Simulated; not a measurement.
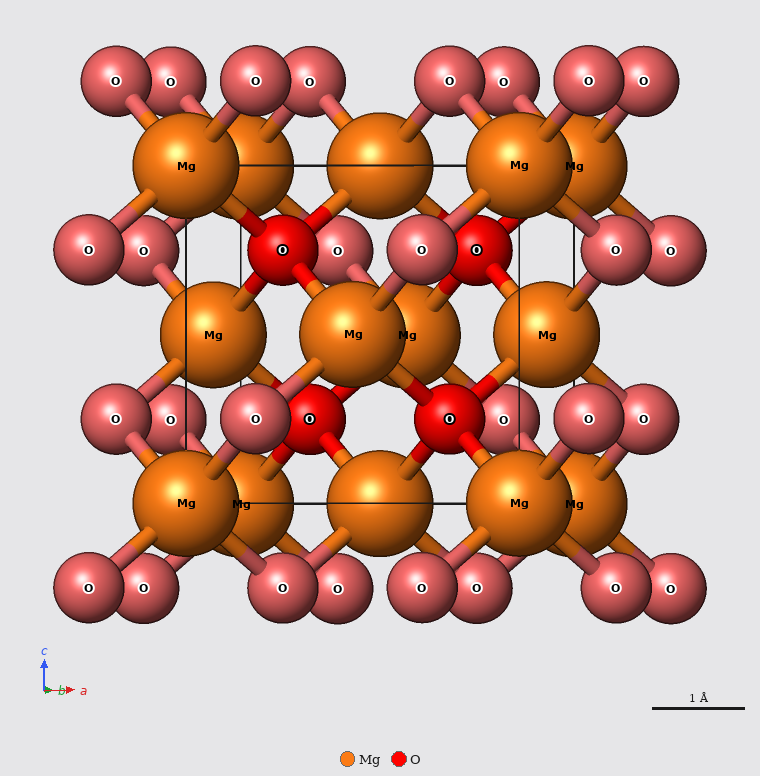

The structure as given in the input (ball-and-stick view of the cell 4 times as large as that of the calculation, set on its symmetry axes, seen at an oblique angle; neighbours outside the cell are drawn fainter). An atom can appear more than once, as a periodic image. Near neighbours in the periodic cell (some may lie outside the picture): Mg has 4 O at 1.60 Å; O has 4 Mg at 1.60 Å.

## Run report: MgO, single-point calculation

MgO (F-43m, 2 atoms in the cell), computed with DFT, LDA, PAW with the program's default frozen-core files, scalar-relativistic, no spin polarisation.

Its volume is 0.55 times that of the source entry. It belongs to a series of runs on one base structure; here: volume scaled by 0.55, PAW files, ecut 1000.

## Input
```yaml
crystal:
  lattice:
    - [0.0, 1.8508539654, 1.8508539654]
    - [1.8508539654, 0.0, 1.8508539654]
    - [1.8508539654, 1.8508539654, 0.0]
  atoms:
    - { symbol: Mg, position: [0.0, 0.0, 0.0] }
    - { symbol: O, position: [0.25, 0.25, 0.25] }
kpoints:
  mp_grid: { grid: [16, 16, 16] }
scf:
  occupations: { method: fermi_dirac, width: 0.05 }
hamiltonian:
  xc: lda
  pseudopotentials: { kind: paw }
output:
  forces: true
  stress: true
  eigenvalues: true
  write_density: true
  write_potential: true
  elf: true
  volumetric_format: npy
basis:
  ecutwfc: 1000
```

Launch command:
```bash
dft run input.yaml --threads 1 --pin off --max-ram 2048MiB --backend cpu --events-out ev --progress --plain --runs-dir out
```

## Output
```
Engine: dft, aarch64-unknown-linux-gnu
Pseudopotentials: kind: paw
Pseudopotential: Mg, paw, valence charge 10, recommended cutoff 420 eV (normal), Mg.paw
Pseudopotential: O, paw, valence charge 6, recommended cutoff 420 eV (normal), O.paw
Functional definition: SPW92
  exchange = slater_x
  correlation = pw_c
Crystal: 2 atoms, lattice volume = 12.681 Å³
Basis set: ecut = 1000 eV, 941 PW (Γ)
Bands: 12, of which v1, the nominal top of the filled ones, is band 8 counted from 1 (7 counted from 0)
Symmetry: 24 space group operations
Space group: F-43m (ITA 216), of the structure as read, at distance tolerance 2.3e-5 Å
k-points: 145 of 4096 (time reversal used)
Non-local potential: Mg, projectors of the file, l = 0: 3, l = 1: 2, l = 2: 1
Non-local potential: O, projectors of the file, l = 0: 2, l = 1: 2, l = 2: 1
PAW form: soft (Blöchl's): semilocal exchange-correlation on the pseudo side does not see the compensation charge
PAW frozen core: Mg, regenerated for the run's functional, and the local potential with it (the file was generated under x = pbe(κ = 0.804, μ = 0.2195149727645171), c = pbe(β = 0.06672455060314922))
PAW frozen core: O, regenerated for the run's functional, and the local potential with it (the file was generated under x = pbe(κ = 0.804, μ = 0.2195149727645171), c = pbe(β = 0.06672455060314922))
PAW one-centre angular grid: Mg, 110 points (default); XC on 64 Gauss nodes
PAW one-centre angular grid: O, 110 points (default); XC on 64 Gauss nodes
Initial density: superposition of atomic densities (neutral atoms: chi_scale 0, normalization atom), corrected by the library's trained network
Initial wavefunctions: pseudopotential atomic-orbital guess
Functional: x = slater, c = lda
SCF iter   1: F=—  HF=-2454.714637 eV  |F-HF|=—  |Δ(HF+E_count)|=         —  Δρ=3.28e-2  dr2=9.68e-2  ethr=1.77e-3  ⟨swp⟩=5.6  Hψ=10622  notcnv=0
preconditioner: auto → none  [insulator: Δε(μ)=6.839 eV  Ē_g=36.112 eV  σ=0.050 eV  W_gap=1.00  n_scr=0 (ndim 8)  ℏωp=39.0 eV  f_vac=0.000  D(μ)=0.00/eV (n_scr^D=0)  ε∞_Penn≈2.2]
SCF iter   2: F=—  HF=-2454.677875 eV  |F-HF|=—  |Δ(HF+E_count)|=   3.68e-2  Δρ=1.05e-2  dr2=6.66e-3  ethr=6.05e-4  ⟨swp⟩=2.3  Hψ=3836  notcnv=0
SCF iter   3: F=—  HF=-2454.674500 eV  |F-HF|=—  |Δ(HF+E_count)|=   3.38e-3  Δρ=2.91e-3  dr2=5.52e-4  ethr=4.16e-5  ⟨swp⟩=2.0  Hψ=2877  notcnv=0
SCF iter   4: F=—  HF=-2454.673880 eV  |F-HF|=—  |Δ(HF+E_count)|=   6.20e-4  Δρ=4.19e-4  dr2=9.43e-6  ethr=3.45e-6  ⟨swp⟩=3.0  Hψ=2832  notcnv=0
SCF iter   5: F=—  HF=-2454.673873 eV  |F-HF|=—  |Δ(HF+E_count)|=   7.17e-6  Δρ=4.06e-5  dr2=5.76e-8  ethr=5.89e-8  ⟨swp⟩=2.9  Hψ=2493  notcnv=0
SCF iter   6: F=-2454.673873 eV  HF=-2454.673873 eV  |F-HF|=2.73e-9  |Δ(HF+E_count)|=   8.49e-9  Δρ=5.67e-6  dr2=1.17e-9  ethr=3.60e-10  ⟨swp⟩=6.2  Hψ=9900  notcnv=0
SCF 1 converged in 6 iterations: F = -2454.673873 eV  dr2 = 1.17e-9
  greatest PAW one-centre occupation: 1.005 electrons in one spin orbital (limit 2), on the Mg atom at site 0 (counted from 0), in its partial waves of l = 1
SCF converged after 6 iterations
Free energy (F): -2454.673873 eV
Harris-Foulkes:  -2454.673873 eV  (|F-HF|=2.73e-9)
Internal energy: -2454.673873 eV  (E = F + TS)
E sigma→0 (E₀):  -2454.673873 eV
Fermi energy:    16.098316 eV
--- Per-component energies (eV) ---
  E_band       = -199.360576
  E_kinetic    = 276.142810
  E_local      = -1483.672682  (includes V_loc(G=0)·N_el)
  E_nonlocal   = 150.296025
  E_hartree    = 527.492517
  E_xc         = -109.751001
  E_vxc        = -141.805165  (∫ρ·V_xc dr)
  E_paw        = -415.469254  (= ΣΔE_a)
  E_vpaw       = -55.305216  (= ΣTr[D̂ρ^β])
  E_aug_tail   = 0.000039  (compensation charges beyond the density's cutoff)
  E_ewald      = -1399.959729
  E_core_change = 0.247401  (= ΣΔE_core)
  E_smearing   = -0.000000  (= −TS)
  E_closure    = 0.000000  (closes the sum)
  Σ components = -2454.673873   (vs F -2454.673873, Δ=0.00e0)
--- Forces (eV/Å), atoms counted from 1 ---
  atom   1  Mg     0.00000000    -0.00000000     0.00000000
  atom   2  O     -0.00000000     0.00000000    -0.00000000
  max |Σ_I F_I| component: 5.92e-16 eV/Å
--- Stress (GPa, compression-positive) ---
      258.112667       0.000000      -0.000000
        0.000000     258.112667       0.000000
       -0.000000       0.000000     258.112667
  P = ⅓ Tr σ = 258.1127 GPa (2581.127 kbar)
--- Band table (eV; the first three rows and the last of 145) ---
  k-point 0: bands = ["-56.4114", "-23.6796", "-23.6796", "-23.6796", "-5.7577", "12.2930", "12.2930", "12.2930", "20.6791", "36.4998", "36.4998", "36.4998"]
  k-point 1: bands = ["-56.4086", "-23.7018", "-23.6822", "-23.6822", "-5.6769", "12.0340", "12.2914", "12.2914", "20.9352", "35.8851", "36.1930", "36.1930"]
  k-point 2: bands = ["-56.4008", "-23.7645", "-23.6895", "-23.6895", "-5.4433", "11.3608", "12.2864", "12.2864", "21.5929", "34.5165", "35.3293", "35.3293"]
  k-point 144: bands = ["-56.3153", "-24.1208", "-23.9539", "-23.8624", "-2.5848", "8.9669", "10.2227", "10.9386", "21.8148", "28.0849", "33.4191", "36.7836"]
```

## File rho_z.tsv
```
# z_ang	rho[e/angstrom^3]
# format = dft-planar-average/11
# lattice	0.000000000	1.850853965	1.850853965
# lattice	1.850853965	0.000000000	1.850853965
# lattice	1.850853965	1.850853965	0.000000000
# sites	2
# site	12	0.000000000	0.000000000	0.000000000
# site	8	0.925426983	0.925426983	0.925426983
0.000000	2.656123e0
0.096945	2.686506e0
0.193889	2.561695e0
0.290834	2.335480e0
0.387778	2.072228e0
0.484723	1.825828e0
0.581667	1.625132e0
0.678612	1.470340e0
0.775556	1.341071e0
0.872501	1.212075e0
0.969445	1.068159e0
1.066390	9.101193e-1
1.163335	7.505963e-1
1.260279	6.046944e-1
1.357224	4.826958e-1
1.454168	3.879197e-1
1.551113	3.182037e-1
1.648057	2.709299e-1
1.745002	2.488843e-1
1.841946	2.640364e-1
1.938891	3.395596e-1
2.035835	5.056351e-1
2.132780	7.851037e-1
2.229725	1.174938e0
2.326669	1.633883e0
2.423614	2.086737e0
2.520558	2.448695e0
```

## File v_z.tsv
```
# z_ang	v_es[eV]	v_tot[eV]
# format = dft-planar-average/11
# xc	lda
# density_cutoff_ev	4000
# datasets	Mg=:simpson_from_first_knot:soft:shift=-2528677	O=:simpson_from_first_knot:soft:shift=-566719
# lattice	0.000000000	1.850853965	1.850853965
# lattice	1.850853965	0.000000000	1.850853965
# lattice	1.850853965	1.850853965	0.000000000
# sites	2
# site	12	0.000000000	0.000000000	0.000000000
# site	8	0.925426983	0.925426983	0.925426983
0.000000	-4.203145e0	-1.803841e1
0.096945	-5.217820e0	-1.954408e1
0.193889	-5.526696e0	-2.024425e1
0.290834	-5.194229e0	-2.018560e1
0.387778	-4.323228e0	-1.946203e1
0.484723	-3.009018e0	-1.816851e1
0.581667	-1.357702e0	-1.641822e1
0.678612	4.988098e-1	-1.435597e1
0.775556	2.439630e0	-1.211878e1
0.872501	4.372863e0	-9.814145e0
0.969445	6.233530e0	-7.519512e0
1.066390	7.973472e0	-5.292187e0
1.163335	9.588607e0	-3.144591e0
1.260279	1.109499e1	-1.073074e0
1.357224	1.243512e1	8.429019e-1
1.454168	1.337695e1	2.339254e0
1.551113	1.363355e1	3.090390e0
1.648057	1.317252e1	3.019365e0
1.745002	1.225396e1	2.338473e0
1.841946	1.098020e1	1.110716e0
1.938891	9.321361e0	-7.069294e-1
2.035835	7.354939e0	-3.015396e0
2.132780	5.209485e0	-5.640918e0
2.229725	3.080249e0	-8.338575e0
2.326669	1.137461e0	-1.089590e1
2.423614	-7.326532e-1	-1.339290e1
2.520558	-2.601558e0	-1.587187e1
```

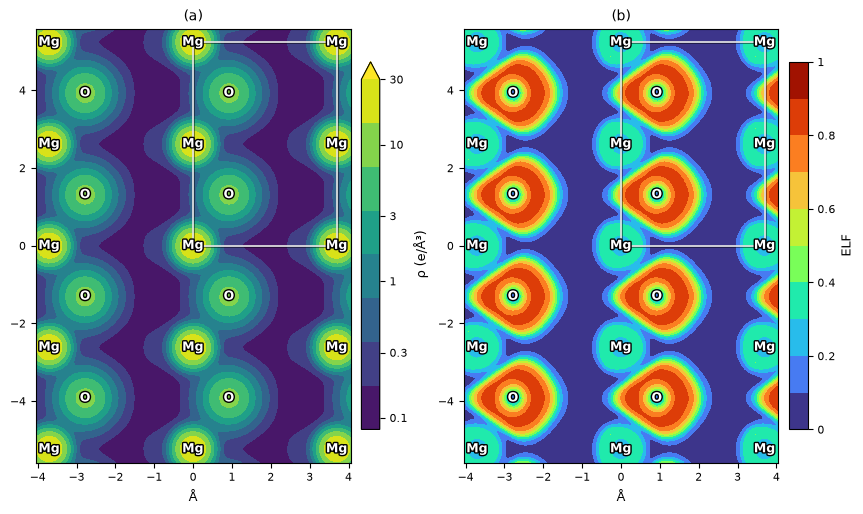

(a) valence pseudo-density; (b) electron localisation function on the (101) plane of the conventional cell. Mg–O (1.60 Å): ρ is about 1 e/Å³ halfway; the ELF is about 0.35 at the midpoint. Away from the nuclei the density in this plane falls to 0.08 e/Å³ at its lowest. Core electrons are frozen (PAW), so the fields are smoothed inside the atomic spheres.

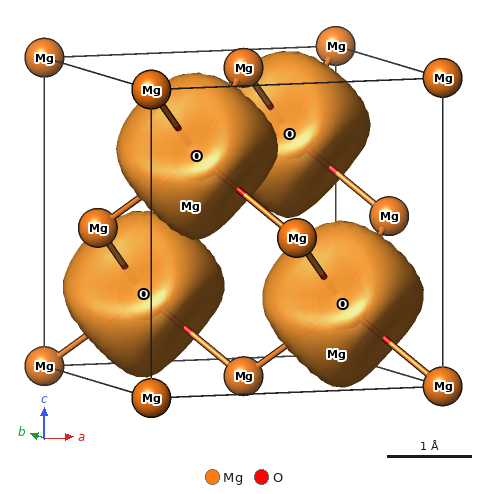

Isosurface of the electron localisation function at 0.6 (orange), seen slightly off an axis. Only the valence region is drawn (cores and ρ < 0.01 e/Å³ removed). Sticks mark near contacts. The outline is the cell set on symmetry axes. Profiles from the grid: Mg–O (1.60 Å): the ELF is about 0.35 at the midpoint.

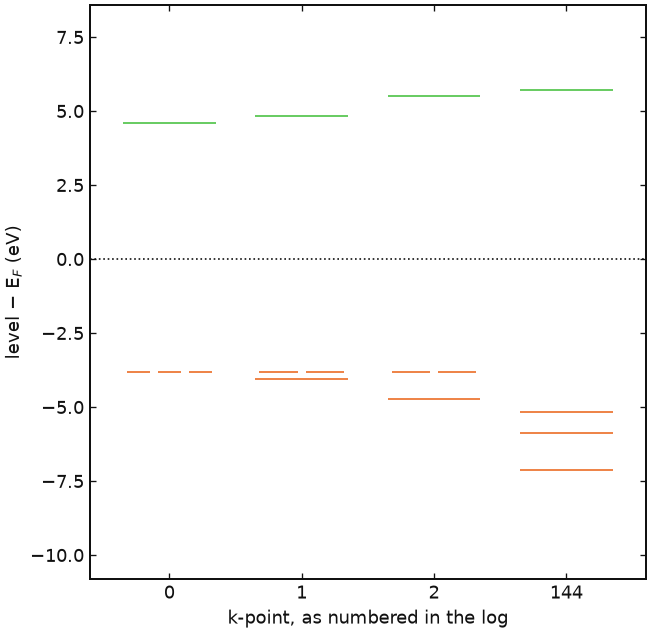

Kohn–Sham levels near the Fermi level (dotted) at the few k-points that the log prints; levels within 0.02 eV of each other stand side by side. Among these points the highest filled and lowest empty levels are 8.39 eV apart; the gap on the full mesh, 7.26 eV, has an edge at a point that isn't printed.

## Results in brief

```csv
quantity,value
outcome,converged
space group (tolerance 0.01 Å),F-43m (216)
electrons treated,16
free energy,−2454.6739 eV
Fermi energy,16.098 eV
gap on the k-point mesh,7.26 eV
pressure,258.11 GPa
largest force (length of the vector),under 0.001 eV/Å
hardware,"1 thread of Arm Neoverse V1, 24 GiB of memory available, shared host"
wall time,9.5 s
peak memory,0.36 GiB
```

The cell is under a pressure of 258 GPa at this level, so it is not at its equilibrium volume.
